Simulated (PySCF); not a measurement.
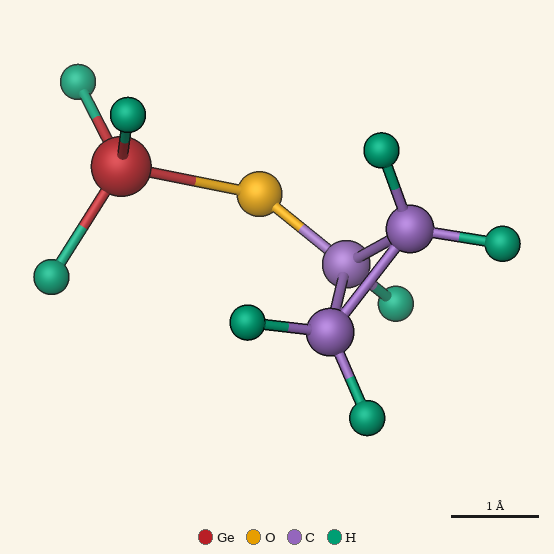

A ball-and-stick model of a molecule.

Geometry: an image of a reaction path computed with GFN2-xTB, not a minimum.

Which formula does it have?

C3H8GeO, 13 atoms: 3 carbon, 8 hydrogen, 1 germanium and 1 oxygen.

Write the SMILES.

[GeH3][O]C1CC1

Cost: the PBE0/pcSseg-1 NMR shielding run behind this (13 atoms in its input) took 26 s on one thread of Arm Neoverse N1, with a peak memory of 0.84 GiB. The host was shared, so the time is rough.
